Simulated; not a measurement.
# The perfect armchair graphene nanoribbon (N = 11, H edges), part 2 of 3

Wanted: the relaxed geometry and the bands of the armchair graphene nanoribbon (N = 11, H edges).

DFT PBE, plane waves, PAW; relaxation of a wire's period (the session's first sound run).

So far. Step 2 (The relaxed wire): The cell's length comes to 4.289 Å with spin left out.

## Step 3: The perfect wire

This step: DFT PBE, plane waves, PAW; bands of a perfect wire.

At the relaxed period the bands are computed along the axis; those that cross an energy going forward count the channels that a perfect wire would open there.

The input, input.yaml:

```yaml
crystal:
  lattice:
    - [21.151, 0.0, 0.0]
    - [0.0, 7.0, 0.0]
    - [0.0, 0.0, 4.2893570786]
  atoms:
    - { symbol: C, position: [0.209834872, 0.5, 0.006980611] }
    - { symbol: C, position: [0.325012829, 0.5, 0.999875347] }
    - { symbol: C, position: [0.441730481, 0.5, 0.000103649] }
    - { symbol: C, position: [0.558269519, 0.5, 0.000103649] }
    - { symbol: C, position: [0.674987171, 0.5, 0.999875347] }
    - { symbol: C, position: [0.790165128, 0.5, 0.006980611] }
    - { symbol: C, position: [0.209834872, 0.5, 0.326352723] }
    - { symbol: C, position: [0.325012829, 0.5, 0.333457987] }
    - { symbol: C, position: [0.441730481, 0.5, 0.333229684] }
    - { symbol: C, position: [0.558269519, 0.5, 0.333229684] }
    - { symbol: C, position: [0.674987171, 0.5, 0.333457987] }
    - { symbol: C, position: [0.790165128, 0.5, 0.326352723] }
    - { symbol: H, position: [0.164532402, 0.5, 0.446243665] }
    - { symbol: H, position: [0.835467598, 0.5, 0.446243665] }
    - { symbol: C, position: [0.266811897, 0.5, 0.49914483] }
    - { symbol: C, position: [0.383502154, 0.5, 0.500667738] }
    - { symbol: C, position: [0.5, 0.5, 0.500063095] }
    - { symbol: C, position: [0.616497846, 0.5, 0.500667738] }
    - { symbol: C, position: [0.733188103, 0.5, 0.49914483] }
    - { symbol: C, position: [0.266811897, 0.5, 0.834188503] }
    - { symbol: C, position: [0.383502154, 0.5, 0.832665596] }
    - { symbol: C, position: [0.5, 0.5, 0.833270239] }
    - { symbol: C, position: [0.616497846, 0.5, 0.832665596] }
    - { symbol: C, position: [0.733188103, 0.5, 0.834188503] }
    - { symbol: H, position: [0.164532402, 0.5, 0.887089669] }
    - { symbol: H, position: [0.835467598, 0.5, 0.887089669] }
kpoints:
  mp_grid: { grid: [1, 1, 19] }
  band_path: { path: ["Γ", Z], npoints: 90 }
scf:
  occupations: { method: fermi_dirac, width: 0.05 }
hamiltonian:
  xc: pbe
output:
  dos: { e_range: [-5, 4] }
  write_potential: true
  write_density: true
  volumetric_format: npy
```

Command:

```bash
dft run input.yaml --threads 4 --pin off --max-ram 16384MiB --backend cpu --events-out ev --progress --plain --runs-dir out
```

Numbers of over 12 decimals in the logs are rounded to 6 here.

Output:

```text
[...]
Crystal: 26 atoms, lattice volume = 635.069 Å³
Basis set: ecut = 420 eV, 12419 PW (Γ)
Bands: 72, of which v1, the nominal top of the filled ones, is band 46 counted from 1 (45 counted from 0)
Symmetry: 8 space group operations
[...]
k-points: 10 of 19
[...]
SCF iter   1: F=—  HF=-5583.938148 eV  |F-HF|=—  |Δ(HF+E_count)|=         —  Δρ=2.59e-3  dr2=1.40e-1  ethr=1.77e-3  ⟨swp⟩=10.4  Hψ=4443  notcnv=0  defer=124
[...]
SCF iter   8: F=-5583.907052 eV  HF=-5583.907052 eV  |F-HF|=2.86e-8  |Δ(HF+E_count)|=   8.69e-7  Δρ=2.79e-6  dr2=2.93e-8  ethr=1.09e-10  ⟨swp⟩=25.3  Hψ=5104  notcnv=0
SCF 1 converged in 8 iterations: F = -5583.907052 eV  dr2 = 2.93e-8
[...]
NSCF: frozen V_eff on 91 k-points
WARN: The output density's exchange-correlation potential varies sharply where the density is thin. Do not read a vacuum level from v_tot or v_xc, or from such a field of the output density. On a cell that repeats whose density bears no net charge and no dipole along the vacuum's axis use v_es (v_loc + v_h of the components); under efield.dipole_correction with no amplitude use v_es + v_field, which holds any externa [...]
SCF converged after 8 iterations
Free energy (F): -5583.907052 eV
[...]
Internal energy: -5583.902751 eV  (E = F + TS)
E sigma→0 (E₀):  -5583.904902 eV
Entropy (-TS):   -0.004301 eV (-0.165 meV/atom)
Fermi energy:    -0.454787 eV
[...]
--- Band table (eV; the first three rows and the last of 10) ---
  k-point 0: bands = [... 42 lower, -2.1798, -1.8444, -1.4292, -0.5456, -0.3640, 0.4482, 0.9686, 0.9854, ... 22 higher]
  k-point 1: bands = [... 42 lower, -2.2948, -1.8639, -1.5759, -0.8839, -0.0330, 0.6015, 0.9686, 1.1174, ... 22 higher]
  k-point 2: bands = [... 42 lower, -2.5924, -1.9568, -1.8876, -1.3024, 0.3648, 0.9635, 0.9762, 1.4662, ... 22 higher]
  k-point 9: bands = [... 42 lower, -4.0207, -3.4522, -3.1597, -2.8571, 1.3419, 1.7810, 2.0810, 3.0150, ... 22 higher]
```

Run time: 45 s. Hardware: 4 threads of Intel Xeon Platinum 8259CL at 2.50GHz (Skylake/Cascade Lake), shared host; peak memory 2.5 GiB.

In the SCF lines HF is the Harris–Foulkes energy and dr2 the Hartree energy of the density residual, in eV; the loop may stop once dr2 is under the threshold and the program's other checks hold. Hψ counts applications of the Hamiltonian.

This step gave:

```yaml
band_gap: 0.1816 eV
```

The electronic bands at the labelled points (eV, zero at the Fermi level; v1 is the highest filled band, c1 the lowest empty one):

| point | v4 | v3 | v2 | v1 | c1 | c2 | c3 | c4 |
| --- | --- | --- | --- | --- | --- | --- | --- | --- |
| Γ | -1.73 | -1.39 | -0.97 | -0.09 | 0.09 | 0.90 | 1.42 | 1.44 |
| Z | -3.66 | -2.94 | -2.76 | -2.40 | 1.79 | 2.31 | 2.46 | 3.60 |

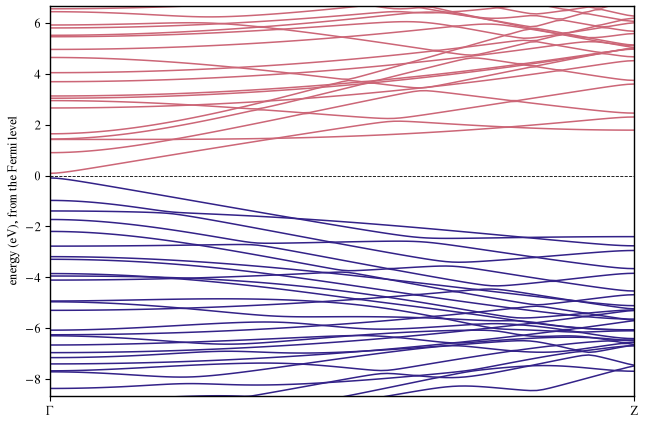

Electronic bands along the path; lines of filled and empty bands in two colours.

The gap is 0.182 eV, with spin left out.

On this path the gap is direct, 0.18 eV, with the valence top at Γ and the conduction bottom at Γ.

## Step 4: At a strained period, period over the relaxed period 0.96, k-mesh 1×1×15

This step: DFT PBE, plane waves, PAW; relaxation at a fixed period.

The period is set to 0.96 times the relaxed one and the atoms relax within it: strain changes bond lengths and angles, which shifts the bands against each other. Against the first PBE run of this kind, the mesh along the wire has 15 points against 19.

The cell differs from the one that the last finished run ended in (c 4.289 → 4.118 Å).

input.yaml, as its differences from that of step 3:

```diff
@@ -4,3 +4,3 @@
     - [0.0, 7.0, 0.0]
-    - [0.0, 0.0, 4.2893570786]
+    - [0.0, 0.0, 4.1177827955]
   atoms:
@@ -33,3 +33,3 @@
 kpoints:
-  mp_grid: { grid: [1, 1, 19] }
+  mp_grid: { grid: [1, 1, 15] }
   band_path: { path: ["Γ", Z], npoints: 90 }
@@ -39,6 +39,6 @@
   xc: pbe
+relax:
+  max_steps: 40
+  f_tol: 0.02
 output:
-  dos: { e_range: [-5, 4] }
-  write_potential: true
-  write_density: true
-  volumetric_format: npy
+  stress: true
```

Output:

```text
Warning: output.stress: scf.convergence.dr2_threshold = 1e-7 eV (the SCF's general default) is looser than the 2.6e-9 eV advised for a printed stress (1e-10 eV for each atom of the cell: 26). What an SCF threshold leaves in a stress goes as its square root, and in the free energy as the threshold itself, and one threshold admits the most on a small cell: [figures from the program's tests cut] Every solve of this run  [...]
[...]
Crystal: 26 atoms, lattice volume = 609.667 Å³
Basis set: ecut = 420 eV, 11917 PW (Γ), exchange–correlation on 288×96×60 points (8 copies of the dense FFT grid, shifted against one another)
Bands: 72, of which v1, the nominal top of the filled ones, is band 46 counted from 1 (45 counted from 0)
Symmetry: 8 space group operations
[...]
k-points: 8 of 15
[...]
SCF iter   1: F=—  HF=-5582.780910 eV  |F-HF|=—  |Δ(HF+E_count)|=         —  Δρ=2.45e-3  dr2=1.12e-1  ethr=1.77e-3  ⟨swp⟩=10.0  Hψ=3520  notcnv=0  defer=105
[...]
SCF iter   7: F=-5582.760815 eV  HF=-5582.760816 eV  |F-HF|=2.58e-7  |Δ(HF+E_count)|=   4.04e-6  Δρ=1.05e-5  dr2=8.55e-7  ethr=9.14e-9  ⟨swp⟩=3.0  Hψ=1707  notcnv=0
SCF 1 converged in 7 iterations: F = -5582.760815 eV  dr2 = 8.55e-7
[...]
relax step   1: F+E_penalty+E_count = -5582.76081528 eV  Δ(F+E_penalty+E_count) = +0.000e0 eV  max|allowed force component| = 1.683e0 eV/Å  Δτ_max = 0.0000 Å  (7 SCF iters, dr2 threshold 1.00e-5 eV, accepted)
[...]
SCF iter   5: F=-5582.906288 eV  HF=-5582.906351 eV  |F-HF|=6.28e-5  |Δ(HF+E_count)|=   6.07e-5  Δρ=6.15e-5  dr2=7.32e-5  ethr=1.09e-7  ⟨swp⟩=3.0  Hψ=1906  notcnv=0
SCF 2 converged in 5 iterations: F = -5582.906288 eV  dr2 = 7.32e-5
[...]
relax step   2: F+E_penalty+E_count = -5582.90628803 eV  Δ(F+E_penalty+E_count) = -1.455e-1 eV  max|allowed force component| = 4.002e-1 eV/Å  Δτ_max = 0.0500 Å  (5 SCF iters, dr2 threshold 1.00e-4 eV, accepted)
SCF iter   1: F=—  HF=-5582.930409 eV  |F-HF|=—  |Δ(HF+E_count)|=         —  Δρ=2.54e-3  dr2=1.97e-2  ethr=2.40e-4  ⟨swp⟩=3.9  Hψ=1398  notcnv=0  defer=147
[...]
SCF iter   6: F=-5582.925688 eV  HF=-5582.925690 eV  |F-HF|=1.92e-6  |Δ(HF+E_count)|=   5.75e-6  Δρ=1.56e-5  dr2=2.56e-6  ethr=1.09e-8  ⟨swp⟩=4.4  Hψ=1631  notcnv=0
SCF 3 converged in 6 iterations: F = -5582.925688 eV  dr2 = 2.56e-6
[...]
relax step   3: F+E_penalty+E_count = -5582.92568822 eV  Δ(F+E_penalty+E_count) = -1.940e-2 eV  max|allowed force component| = 7.816e-2 eV/Å  Δτ_max = 0.0198 Å  (6 SCF iters, dr2 threshold 1.00e-5 eV, accepted)
SCF iter   1: F=—  HF=-5582.925689 eV  |F-HF|=—  |Δ(HF+E_count)|=         —  Δρ=2.55e-4  dr2=2.40e-4  ethr=2.16e-6  ⟨swp⟩=2.1  Hψ=1119  notcnv=0  defer=147
[...]
SCF iter   5: F=-5582.926031 eV  HF=-5582.926031 eV  |F-HF|=3.03e-8  |Δ(HF+E_count)|=   5.40e-8  Δρ=3.08e-6  dr2=5.83e-8  ethr=1.09e-10  ⟨swp⟩=3.1  Hψ=1998  notcnv=0
SCF 4 converged in 5 iterations: F = -5582.926031 eV  dr2 = 5.83e-8
[...]
relax step   4: F+E_penalty+E_count = -5582.92603130 eV  Δ(F+E_penalty+E_count) = -3.431e-4 eV  max|allowed force component| = 6.702e-3 eV/Å  Δτ_max = 0.0029 Å  (5 SCF iters, accepted)
[...]
the band table was solved once a step of the walk had ended and its energy, with any forces and stress, was formed, with the checks that follow a solve (4331 applications of the Hamiltonian). They found nothing against the state; the energy, forces and stress were not computed again (output.eigenvalues in the input reference)
[...]
SCF converged after 5 iterations
Free energy (F): -5582.926031 eV
[...]
Internal energy: -5582.925894 eV  (E = F + TS)
E sigma→0 (E₀):  -5582.925962 eV
Entropy (-TS):   -0.000138 eV (-0.005 meV/atom)
Fermi energy:    -0.191038 eV
[...]
--- Forces (eV/Å), atoms counted from 1 ---
  atom   1  C      0.00445414    -0.00000000     0.00315579
  atom   2  C      0.00063552    -0.00000000     0.00400912
  atom   3  C     -0.00107003     0.00000000     0.00003437
  atom   4  C      0.00107003    -0.00000000     0.00003437
  atom   5  C     -0.00063552     0.00000000     0.00400912
  atom   6  C     -0.00445414    -0.00000000     0.00315579
  atom   7  C      0.00445414    -0.00000000    -0.00315579
  atom   8  C      0.00063552     0.00000000    -0.00400912
  atom   9  C     -0.00107003    -0.00000000    -0.00003437
  atom  10  C      0.00107003     0.00000000    -0.00003437
  atom  11  C     -0.00063552     0.00000000    -0.00400912
  atom  12  C     -0.00445414    -0.00000000    -0.00315579
  atom  13  H     -0.00670229     0.00000000     0.00232427
  atom  14  H      0.00670229     0.00000000     0.00232427
  atom  15  C      0.00025626     0.00000000    -0.00059073
  atom  16  C      0.00239443     0.00000000    -0.00016053
  atom  17  C      0.00000000     0.00000000     0.00168702
  atom  18  C     -0.00239443     0.00000000    -0.00016053
  atom  19  C     -0.00025626     0.00000000    -0.00059073
  atom  20  C      0.00025626     0.00000000     0.00059073
  atom  21  C      0.00239443     0.00000000     0.00016053
  atom  22  C      0.00000000     0.00000000    -0.00168702
  atom  23  C     -0.00239443     0.00000000     0.00016053
  atom  24  C     -0.00025626     0.00000000     0.00059073
  atom  25  H     -0.00670229     0.00000000    -0.00232427
  atom  26  H      0.00670229     0.00000000    -0.00232427
  max |Σ_I F_I| component: 2.60e-18 eV/Å
--- Stress (GPa, compression-positive) ---
        0.013724       0.000000       0.000000
        0.000000       0.121428       0.000000
        0.000000       0.000000      12.798708
  P = ⅓ Tr σ = 4.3113 GPa (43.113 kbar)
--- Band table (eV; the first three rows and the last of 8) ---
  k-point 0: bands = [... 42 lower, -1.8808, -1.6689, -0.9280, -0.5216, 0.1397, 0.5995, 1.2551, 1.4459, ... 22 higher]
  k-point 1: bands = [... 42 lower, -1.9025, -1.8878, -1.2168, -0.8207, 0.4162, 0.8895, 1.4260, 1.4970, ... 22 higher]
  k-point 2: bands = [... 42 lower, -2.3998, -1.9753, -1.7877, -1.3264, 0.8600, 1.3824, 1.4681, 2.0771, ... 22 higher]
  k-point 7: bands = [... 42 lower, -3.9112, -3.4433, -3.1054, -2.8488, 1.5344, 1.9452, 2.2931, 3.1813, ... 22 higher]
--- Relaxed structure (4 steps of the walk, 4 accepted, 0 SCFs on fresh bases) ---
  F+E_penalty+E_count = -5582.92603130 eV   max|allowed force component| = 6.702e-3 eV/Å
  atoms:
    - { symbol: C, position: [0.206993, 0.5, 0.00320064] }
    - { symbol: C, position: [0.323592, 0.5, 0.998142] }
    - { symbol: C, position: [0.441310, 0.5, -0.00129164] }
    - { symbol: C, position: [0.558690, 0.5, -0.00129164] }
    - { symbol: C, position: [0.676408, 0.5, 0.998142] }
    - { symbol: C, position: [0.793007, 0.5, 0.00320064] }
    - { symbol: C, position: [0.206993, 0.5, 0.330133] }
    - { symbol: C, position: [0.323592, 0.5, 0.335191] }
    - { symbol: C, position: [0.441310, 0.5, 0.334625] }
    - { symbol: C, position: [0.558690, 0.5, 0.334625] }
    - { symbol: C, position: [0.676408, 0.5, 0.335191] }
    - { symbol: C, position: [0.793007, 0.5, 0.330133] }
    - { symbol: H, position: [0.162258, 0.5, 0.457963] }
    - { symbol: H, position: [0.837742, 0.5, 0.457963] }
    - { symbol: C, position: [0.265011, 0.5, 0.497553] }
    - { symbol: C, position: [0.382501, 0.5, 0.499160] }
    - { symbol: C, position: [0.5, 0.5, 0.498321] }
    - { symbol: C, position: [0.617499, 0.5, 0.499160] }
    - { symbol: C, position: [0.734989, 0.5, 0.497553] }
    - { symbol: C, position: [0.265011, 0.5, 0.835781] }
    - { symbol: C, position: [0.382501, 0.5, 0.834173] }
    - { symbol: C, position: [0.5, 0.5, 0.835013] }
    - { symbol: C, position: [0.617499, 0.5, 0.834173] }
    - { symbol: C, position: [0.734989, 0.5, 0.835781] }
    - { symbol: H, position: [0.162258, 0.5, 0.875370] }
    - { symbol: H, position: [0.837742, 0.5, 0.875370] }
```

Wall time 53 s (4 threads); peak memory 2.5 GiB.

Step by step:

| step | energy less that of the first step (eV) | largest force component (eV/Å) |
| --- | --- | --- |
| 1 | 0.0000 | 1.6832 |
| 2 | -0.1455 | 0.4002 |
| 3 | -0.1649 | 0.0782 |
| 4 | -0.1652 | 0.0067 |

Forces are held to the 8 operations that the run works with; a distortion that breaks them can't arise in this run.

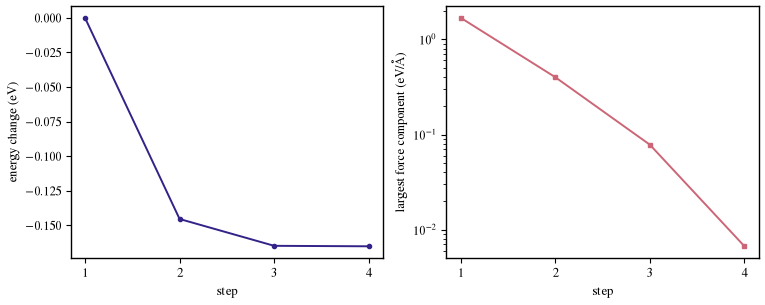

Energy and largest force along the relaxation.

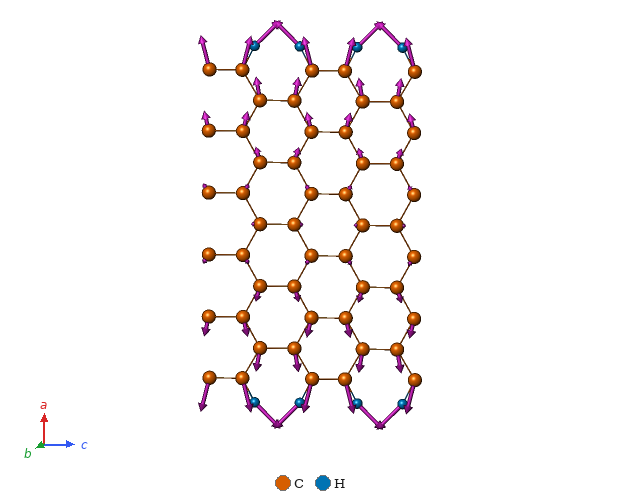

Displacements in the relaxation, exaggerated; the longest in the cell stands for 0.07 Å. 1×1×2 cells are drawn. Some periodic images of atoms are drawn too.

The atoms that moved most (Å):

| atom | dx | dy | dz | length |
| --- | --- | --- | --- | --- |
| H25 | -0.048 | 0.000 | -0.048 | 0.068 |
| H26 | 0.048 | 0.000 | -0.048 | 0.068 |
| H13 | -0.048 | 0.000 | 0.048 | 0.068 |
| H14 | 0.048 | 0.000 | 0.048 | 0.068 |
| C1 | -0.060 | 0.000 | -0.016 | 0.062 |
| C6 | 0.060 | 0.000 | -0.016 | 0.062 |
| C7 | -0.060 | 0.000 | 0.016 | 0.062 |
| C12 | 0.060 | 0.000 | 0.016 | 0.062 |

Final coordinates:

```cif
data_structure
_symmetry_space_group_name_H-M 'P 1'
_symmetry_Int_Tables_number 1
_cell_length_a 21.1510
_cell_length_b 7.0000
_cell_length_c 4.1178
_cell_angle_alpha 90.000
_cell_angle_beta 90.000
_cell_angle_gamma 90.000
_cell_volume 609.67
loop_
_atom_site_label
_atom_site_type_symbol
_atom_site_fract_x
_atom_site_fract_y
_atom_site_fract_z
_atom_site_occupancy
C1 C 0.20699 0.50000 0.00320 1
C2 C 0.32359 0.50000 0.99814 1
C3 C 0.44131 0.50000 0.99871 1
C4 C 0.55869 0.50000 0.99871 1
C5 C 0.67641 0.50000 0.99814 1
C6 C 0.79301 0.50000 0.00320 1
C7 C 0.20699 0.50000 0.33013 1
C8 C 0.32359 0.50000 0.33519 1
C9 C 0.44131 0.50000 0.33462 1
C10 C 0.55869 0.50000 0.33462 1
C11 C 0.67641 0.50000 0.33519 1
C12 C 0.79301 0.50000 0.33013 1
H13 H 0.16226 0.50000 0.45796 1
H14 H 0.83774 0.50000 0.45796 1
C15 C 0.26501 0.50000 0.49755 1
C16 C 0.38250 0.50000 0.49916 1
C17 C 0.50000 0.50000 0.49832 1
C18 C 0.61750 0.50000 0.49916 1
C19 C 0.73499 0.50000 0.49755 1
C20 C 0.26501 0.50000 0.83578 1
C21 C 0.38250 0.50000 0.83417 1
C22 C 0.50000 0.50000 0.83501 1
C23 C 0.61750 0.50000 0.83417 1
C24 C 0.73499 0.50000 0.83578 1
H25 H 0.16226 0.50000 0.87537 1
H26 H 0.83774 0.50000 0.87537 1
```

This step gave:

```
energy at zero smearing : -5582.9260 eV
band gap                : 0.6612 eV
```

Electronic bands along the path, in eV, zero at the Fermi level; v1 is the highest filled band, c1 the lowest empty one:

| point | v4 | v3 | v2 | v1 | c1 | c2 | c3 | c4 |
| --- | --- | --- | --- | --- | --- | --- | --- | --- |
| Γ | -1.69 | -1.48 | -0.74 | -0.33 | 0.33 | 0.79 | 1.45 | 1.64 |
| Z | -3.88 | -3.15 | -3.01 | -2.65 | 1.71 | 2.27 | 2.34 | 3.59 |

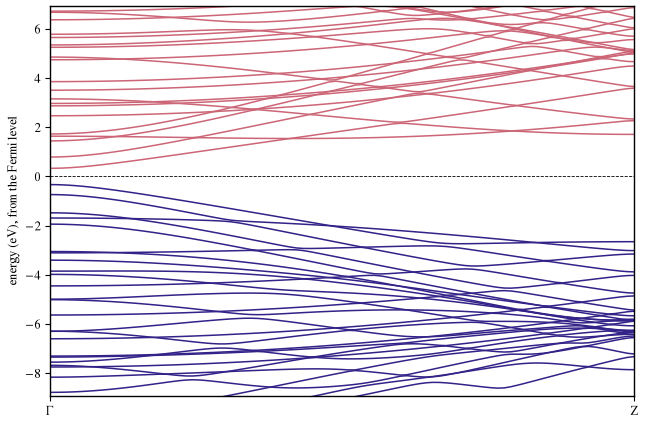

Electronic bands along the path; lines of filled and empty bands in two colours.

The gap is 0.661 eV, against 0.182 eV under PBE at the relaxed period.

## Step 5: Strain along the wire, period over the relaxed period 0.98, k-mesh 1×1×15

The period is set to 0.98 times the relaxed one and the atoms relax within it: strain changes bond lengths and angles, which shifts the bands against each other. Against the first PBE run of this kind, the mesh along the wire has 15 points against 19.

The cell differs from the one that the last finished run ended in (c 4.118 → 4.204 Å).

input.yaml, as its differences from that of step 4:

```diff
@@ -4,3 +4,3 @@
     - [0.0, 7.0, 0.0]
-    - [0.0, 0.0, 4.1177827955]
+    - [0.0, 0.0, 4.2035699371]
   atoms:
```

Output:

```text
[...]
Crystal: 26 atoms, lattice volume = 622.368 Å³
Basis set: ecut = 420 eV, 12099 PW (Γ), exchange–correlation on 288×96×60 points (8 copies of the dense FFT grid, shifted against one another)
Bands: 72, of which v1, the nominal top of the filled ones, is band 46 counted from 1 (45 counted from 0)
Symmetry: 8 space group operations
[...]
- { symbol: H, position: [0.163460, 0.5, 0.452391] }
    - { symbol: H, position: [0.836540, 0.5, 0.452391] }
[...]
- { symbol: C, position: [0.383015, 0.5, 0.833251] }
    - { symbol: C, position: [0.5, 0.5, 0.834060] }
    - { symbol: C, position: [0.616985, 0.5, 0.833251] }
    - { symbol: C, position: [0.734035, 0.5, 0.834830] }
    - { symbol: H, position: [0.163460, 0.5, 0.880943] }
    - { symbol: H, position: [0.836540, 0.5, 0.880943] }
[key lines of the parts left out:]
SCF converged after 5 iterations
Free energy (F): -5583.669670 eV
Fermi energy:    -0.327066 eV
P = ⅓ Tr σ = 2.0663 GPa (20.663 kbar)
```

The job ended after 54 s (4 threads; peak memory 2.5 GiB; 3.5 min of CPU time).

Step by step:

| step | energy less that of the first step (eV) | largest force component (eV/Å) |
| --- | --- | --- |
| 1 | 0.0000 | 0.7140 |
| 2 | -0.0323 | 0.1714 |
| 3 | -0.0362 | 0.0344 |
| 4 | -0.0362 | 0.0019 |

The run keeps the 8 symmetry operations that it works with, so distortions that break them were not tested.

The atoms that moved most (Å):

| atom | dx | dy | dz | length |
| --- | --- | --- | --- | --- |
| H26 | 0.023 | 0.000 | -0.026 | 0.034 |
| H25 | -0.023 | 0.000 | -0.026 | 0.034 |
| H14 | 0.023 | 0.000 | 0.026 | 0.034 |
| H13 | -0.023 | 0.000 | 0.026 | 0.034 |
| C6 | 0.029 | 0.000 | -0.008 | 0.030 |
| C1 | -0.029 | 0.000 | -0.008 | 0.030 |
| C12 | 0.029 | 0.000 | 0.008 | 0.030 |
| C7 | -0.029 | 0.000 | 0.008 | 0.030 |

Final coordinates:

```xyz
26
Lattice="21.1510 0.0000 0.0000 0.0000 7.0000 0.0000 0.0000 0.0000 4.2036" Properties=species:S:1:pos:R:3
C     4.4088    3.5000    0.0217
C     6.8600    3.5000    4.1998
C     9.3390    3.5000   -0.0018
C    11.8120    3.5000   -0.0018
C    14.2910    3.5000    4.1998
C    16.7422    3.5000    0.0217
C     4.4088    3.5000    1.3795
C     6.8600    3.5000    1.4050
C     9.3390    3.5000    1.4030
C    11.8120    3.5000    1.4030
C    14.2910    3.5000    1.4050
C    16.7422    3.5000    1.3795
H     3.4573    3.5000    1.9017
H    17.6937    3.5000    1.9017
C     5.6254    3.5000    2.0955
C     8.1012    3.5000    2.1021
C    10.5755    3.5000    2.0987
C    13.0498    3.5000    2.1021
C    15.5256    3.5000    2.0955
C     5.6254    3.5000    3.5093
C     8.1012    3.5000    3.5026
C    10.5755    3.5000    3.5060
C    13.0498    3.5000    3.5026
C    15.5256    3.5000    3.5093
H     3.4573    3.5000    3.7031
H    17.6937    3.5000    3.7031
```

The gap is 0.425 eV, against 0.182 eV under PBE at the relaxed period.

[end of part 2 of 3]

[Logs are printed without paths, hosts, clocks, repeated set-up lines and the standing remarks that a program may print on its own settings, such as how far it seeks lower states.]

[Hosts, paths, dates, database ids (printed as entryN), source tags and the programs' standing remarks are cut or masked in the printed files.]
